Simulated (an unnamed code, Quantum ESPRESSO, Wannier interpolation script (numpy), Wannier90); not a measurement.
**Is honeycomb Sb sheet capped with H on both sides topological?**

Aim: the topological invariants of the filled bands of honeycomb Sb sheet capped with H on both sides with spin–orbit coupling.

Method: PBE, plane waves, spinors with spin–orbit coupling, in the unnamed code.

## Step 1: Starting point

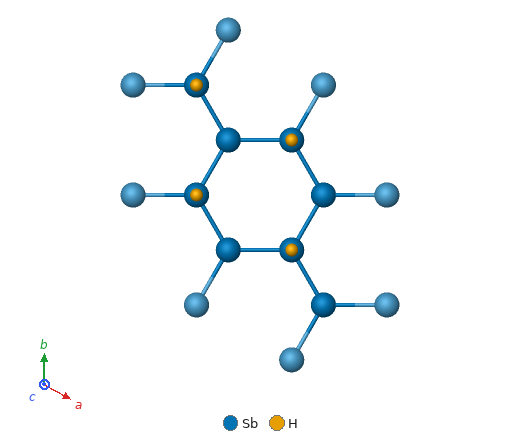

Start, viewed from above; antimony blue, hydrogen orange. 2×2×1 cells are drawn. Some periodic images of atoms are drawn too.

The cell holds 4 atoms: 2 Sb and 2 H. Its edges and angles: a = 5.097 Å, b = 5.097 Å, c = 16.550 Å, α = 90.0°, β = 90.0°, γ = 120.0°. own sheet built from covalent radii, 13 A of vacuum; start for a relaxation. Vacuum lies along c.

 

## Step 2: Coarse relaxation

The built sheet is only a guess, so atoms and in-plane cell are relaxed first, cheaply: no spin–orbit coupling and a coarse mesh. The height of the cell is held.

Contents of input.yaml:

```yaml
crystal:
  lattice:
    - [5.096572, 0.0, 0.0]
    - [-2.548286, 4.413761, 0.0]
    - [0.0, 0.0, 16.55]
  atoms:
    - { symbol: Sb, position: [0.33333333, 0.66666667, 0.50453172] }
    - { symbol: Sb, position: [0.66666667, 0.33333333, 0.49546828] }
    - { symbol: H, position: [0.33333333, 0.66666667, 0.60725076] }
    - { symbol: H, position: [0.66666667, 0.33333333, 0.39274924] }
kpoints:
  mp_grid: { grid: [4, 4, 1] }
scf:
  occupations: { method: fermi_dirac, width: 0.05 }
  max_iter: 100
hamiltonian:
  xc: pbe
relax:
  adjacent_minimum: "off"
  f_tol: 0.05
  max_steps: 40
  cell: { fix: [c, alpha, beta] }
```

On the command line:

```bash
$ dft run input.yaml --threads 4 --pin off --max-ram 10240MiB --backend cpu --events-out ev --progress --plain --runs-dir out
```

Numbers of over 12 decimals in the logs are rounded to 6 here.

The program printed:

```text
Engine: dft, x86_64-unknown-linux-gnu
Pseudopotentials: kind: paw
Pseudopotential: Sb, paw, valence charge 15, recommended cutoff 420 eV (normal), Sb.paw
Pseudopotential: H, paw, valence charge 1, recommended cutoff 420 eV (normal), H.paw
Functional definition: PBE
  parameter kappa = 0.804
  parameter beta = 0.066725
  exchange = pbe_x(kappa = kappa, mu = beta*pi^2/3)
[...]
cell:  # Å, volume = 399.7740 Å³
    - [5.281326, 0.0, 0]
    - [-2.640663, 4.573763, 0]
    - [0, 0, 16.55]
  atoms:
    - { symbol: Sb, position: [0.333333, 0.666667, 0.497517] }
    - { symbol: Sb, position: [0.666667, 0.333333, 0.502483] }
    - { symbol: H, position: [0.333333, 0.666667, 0.601690] }
    - { symbol: H, position: [0.666667, 0.333333, 0.398310] }
[key lines of the parts left out:]
SCF converged after 5 iterations
Free energy (F): -12999.782800 eV
Fermi energy:    -1.548747 eV
P = ⅓ Tr σ = 0.0205 GPa (0.205 kbar)
```

The job ended after 2 s (4 threads of Intel Xeon 6975P-C (Granite Rapids), shared host; peak memory 0.61 GiB).

The steps of the relaxation:

| step | energy less that of the first step (eV) | largest force component (eV/Å) | pressure (GPa) | volume (Å³) |
| --- | --- | --- | --- | --- |
| 1 | 0.0000 | 0.8460 | 0.86 | 372.29 |
| 2 | -0.1112 | 0.6444 | 0.09 | 387.30 |
| 3 | -0.1566 | 0.1153 | 0.07 | 394.81 |
| 4 | -0.1601 | 0.0117 | 0.02 | 399.77 |
| 5* | -0.1632 | 0.0107 | 0.02 | 399.77 |

Relaxation steps marked * repeat the geometry before them on a plane-wave basis chosen anew for their cell, so energy and pressure can jump there.

Forces are held to the 12 operations that the run works with; a distortion that breaks them can't arise in this run.

| cell as run | before | after | change |
| --- | --- | --- | --- |
| a (Å) | 5.097 | 5.281 | +3.6 % |
| b (Å) | 5.097 | 5.281 | +3.6 % |

The atoms that moved most (Å, along periodic axes as changes of fractional coordinates times the final cell, across vacuum about the mean position):

| atom | dx | dy | dz | length |
| --- | --- | --- | --- | --- |
| Sb2 | 0.000 | 0.000 | 0.116 | 0.116 |
| Sb1 | 0.000 | 0.000 | -0.116 | 0.116 |
| H3 | 0.000 | 0.000 | -0.092 | 0.092 |
| H4 | 0.000 | 0.000 | 0.092 | 0.092 |

The relaxed structure:

```xyz
4
Lattice="5.2813 0.0000 0.0000 -2.6407 4.5738 0.0000 0.0000 0.0000 16.5500" Properties=species:S:1:pos:R:3
Sb    0.0000    3.0492    8.2339
Sb    2.6407    1.5246    8.3161
H     0.0000    3.0492    9.9580
H     2.6407    1.5246    6.5920
```

## Step 3: Relaxation

A finer mesh and a tighter force limit carry the relaxation on; a new start also renews the basis for the changed cell.

Contents of input.yaml:

```yaml
crystal:
  lattice:
    - [5.2813260758, 0.0, 0.0]
    - [-2.6406630379, 4.5737625473, 0.0]
    - [0.0, 0.0, 16.55]
  atoms:
    - { symbol: Sb, position: [0.3333333333, 0.6666666667, 0.4975165676] }
    - { symbol: Sb, position: [0.6666666667, 0.3333333333, 0.5024834324] }
    - { symbol: H, position: [0.3333333333, 0.6666666667, 0.6016899531] }
    - { symbol: H, position: [0.6666666667, 0.3333333333, 0.3983100469] }
kpoints:
  mp_grid: { grid: [5, 5, 1] }
scf:
  occupations: { method: fermi_dirac, width: 0.05 }
  max_iter: 100
hamiltonian:
  xc: pbe
relax:
  adjacent_minimum: "off"
  f_tol: 0.01
  max_steps: 60
  cell: { fix: [c, alpha, beta] }
```

The program printed:

```text
[...]
Crystal: 4 atoms, lattice volume = 399.774 Å³
Basis set: ecut = 420 eV, 7801 PW (Γ), exchange–correlation on 72×72×240 points (8 copies of the dense FFT grid, shifted against one another)
Bands: 20, of which v1, the nominal top of the filled ones, is band 16 counted from 1 (15 counted from 0)
Symmetry: 12 space group operations
[...]
k-points: 5 of 25
[...]
--- Relaxed structure (1 steps of the walk, 1 accepted, 1 SCFs on fresh bases) ---
[...]
cell:  # Å, volume = 399.7740 Å³
    - [5.281326, 0.0, 0.0]
    - [-2.640663, 4.573763, 0.0]
    - [0.0, 0.0, 16.55]
  atoms:
    - { symbol: Sb, position: [0.333333, 0.666667, 0.4975165676] }
    - { symbol: Sb, position: [0.666667, 0.333333, 0.5024834324] }
    - { symbol: H, position: [0.333333, 0.666667, 0.6016899531] }
    - { symbol: H, position: [0.666667, 0.333333, 0.398310] }
[key lines of the parts left out:]
SCF converged after 5 iterations
Free energy (F): -12999.817106 eV
Fermi energy:    -1.552065 eV
P = ⅓ Tr σ = -0.0180 GPa (-0.180 kbar)
```

It took 1.1 s on 4 threads; peak memory 0.66 GiB.

Little changed from the start: no atom moved by 0.005 Å and no cell edge by 0.1 %.

## Step 4: Self-consistent run, the unnamed code

Spin–orbit coupling can change the order of the bands, so the run uses two-component states.

input.yaml, the sections that differ from step 3:

```yaml
kpoints:
  mp_grid: { grid: [5, 5, 1] }
  band_path:
    path:
      - [0.0, 0.0, 0.0]
      - [0.5, 0.0, 0.0]
      - [0.3333333333, 0.3333333333, 0.0]
      - [0.0, 0.0, 0.0]
    npoints: 15
scf:
  occupations: { method: fermi_dirac, width: 0.05 }
  n_extra_bands: 10
  max_iter: 120
magnetization:
  noncollinear: true
  spin_orbit: true
output:
  write_bands: true
  eigenvalues: true
checkpoint:
  write: ck
# crystal, hamiltonian: as in step 3
# relax: removed
```

The program printed:

```text
[...]
non-collinear run that drives no moment, with spin-orbit: no starting moment large enough to seed its density (crystal.atoms[].spin), no starting occupations that ask for one, no magnetisation constraint and no magnetic field, so the semilocal B_xc is pinned to zero
Crystal: 4 atoms, lattice volume = 399.774 Å³
Basis set: ecut = 420 eV, 7801 PW (Γ)
[...]
k-point 0: bands = [... 28 lower, -4.4537, -4.4537, -4.1895, -4.1895, -0.9600, -0.9600, -0.5993, -0.5993, ... 6 higher]
  k-point 1: bands = [... 28 lower, -4.6089, -4.6089, -3.7703, -3.7703, -0.7321, -0.7321, -0.0299, -0.0299, ... 6 higher]
  k-point 2: bands = [... 28 lower, -4.9400, -4.9400, -3.3699, -3.3699, 0.1904, 0.1904, 0.9756, 0.9756, ... 6 higher]
  k-point 4: bands = [... 28 lower, -5.3100, -5.3100, -2.3526, -2.3526, -0.4453, -0.4453, 1.2389, 1.2389, ... 6 higher]
[key lines of the parts left out:]
SCF converged after 7 iterations
Magnetization: |M| = 0.0000 μB,  M = (+0.0000, +0.0000, +0.0000) μB
Free energy (F): -13004.641625 eV
Fermi energy:    -1.613949 eV
```

Elapsed: 12 s, on 4 threads; peak memory 1.5 GiB; 47 s of CPU time.

Read from the output:

```yaml
fermi_energy: -1.614 eV
gap_the_smaller_of_mesh_and_path: 0.424 eV
```

The run, held to time reversal, converged; its Fermi energy lies at -1.61 eV on this program's zero.

## Step 5: Topological invariants

The run restarts from the converged density, follows the filled states over planes of the zone, and reads parities where the symmetry of the state allows it.

input.yaml, the sections that differ from step 4:

```yaml
kpoints:
  mp_grid: { grid: [5, 5, 1] }
checkpoint:
  read: ck
output:
  topological_invariants: true
# crystal, scf, hamiltonian, magnetization: as in step 4
```

The program printed:

```text
[...]
Crystal: 4 atoms, lattice volume = 399.774 Å³
Basis set: ecut = 420 eV, 7801 PW (Γ)
Bands: 42, of which v1, the nominal top of the filled ones, is band 32 counted from 1 (31 counted from 0)
Symmetry: 12 space group operations + 12 with time reversal
[...]
k-points: 5 of 25
[...]
--- Topological invariants of the lowest 32 bands, as many as the electrons (of this functional, at the state reached) ---
  two sampled axes: the sheet's index is ν = 1
  bands 32 and 33 are separated throughout the plane, as estimated from the states at the SCF's k-points
  smallest direct gap kept (no minimum is searched for): 0.4269 eV, known to 1.3e-3 eV, at k = (0.3354, 0.3354, 0.0000) in reciprocal vectors
  plane       ν
  k3 = 0      1
[key lines of the parts left out:]
Converged-ψ floor refinement (derivative, response, wavefunction or occupation consumer): ⟨swp⟩=7.2  Hψ=882  notcnv=0
SCF converged after 3 iterations
Magnetization: |M| = 0.0000 μB,  M = (+0.0000, +0.0000, +0.0000) μB
Free energy (F): -13004.641625 eV
Fermi energy:    -1.613922 eV
```

It took 8.7 s on 4 threads; peak memory 1.3 GiB.

Planes of the zone:

| normal | place | result |
| --- | --- | --- |
| b3 | centre | ν = 1 |

Odd-parity filled bands at the time-reversal-invariant points:

| k | odd bands |
| --- | --- |
| (0.0, 0.0, 0.0) | 14 |
| (0.0, 0.5, 0.0) | 16 |
| (0.5, 0.0, 0.0) | 16 |
| (0.5, 0.5, 0.0) | 16 |

The Z₂ index is 1: the filled bands are those of a quantum spin Hall system, with protected edge states across the direct gap.

## Step 6: What came out

```
direct gap between filled and empty bands : open
Z₂ index of the sheet                     : 1
```

**Reading.** The Z₂ index is 1: the filled bands are those of a quantum spin Hall system, with protected edge states across the direct gap. Semilocal functionals can invert narrow gaps falsely.

[Logs and program files are shortened in this print: banners, set-up blocks, solver, clock and traceback lines can be left out without a mark of their own.]

[Logs are printed without paths, hosts, clocks, repeated set-up lines and the standing remarks that a program may print on its own settings, such as how far it seeks lower states.]

[Hosts, paths, dates, database ids (printed as entryN), source tags and the programs' standing remarks are cut or masked in the printed files.]

[Where a cell is said to come from a database of computed structures, the database is the Materials Project.]

[Lattice constants of own cells that a recipe calls measured were typed without a cited source.]

[This study's Quantum ESPRESSO runs used version 7.5.]
